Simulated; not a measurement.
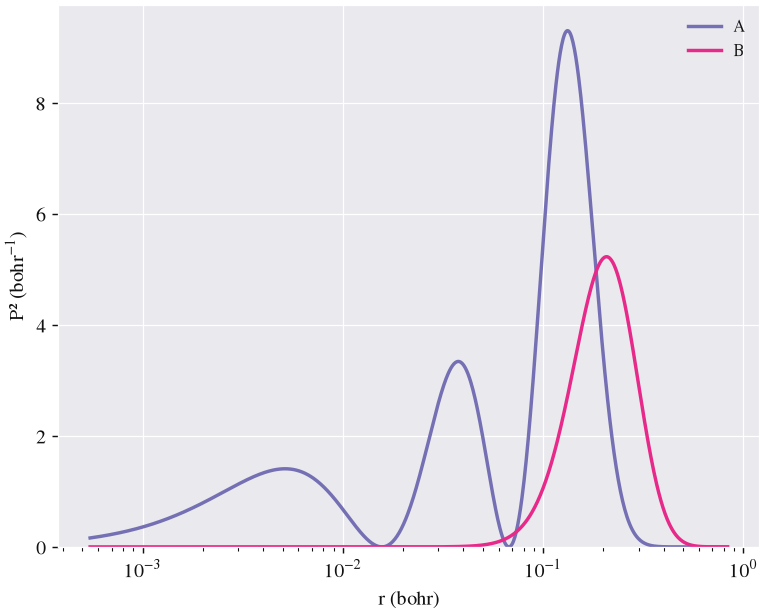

System: U⁷²⁺ (Z = 92, 20 electrons), configuration [Ar] 3d1 4f1 (high spin). Computed with the in-house radial solver: scalar-relativistic Kohn-Sham, AM05, spin-polarised, spherical densities, finite nucleus.

```
Z 92
configuration [Ar] 3d1 4f1 4s0 4p0 4d0 5f0
relativity scalar-relativistic
functional am05,am05
spin polarised
nucleus finite rms 5.8571 fm
c 137.035999084
```

Launched within a batch that task.json describes:
```bash
python run_ks.py task.json out
```

The plot shows the radial probability densities P² of 3s up and 4f up.

### Which curve belongs to which orbital?

A is 3s up; B is 4f up. 3s up: outer maximum at 0.132 bohr, ⟨r⟩ = 0.141 bohr, 2 nodes, eigenvalue −10.67 keV; 4f up: outer maximum at 0.207 bohr, ⟨r⟩ = 0.235 bohr, 0 nodes, eigenvalue −4627 eV.

The run behind this took 0.18 s of wall time on one thread (processor not recorded).
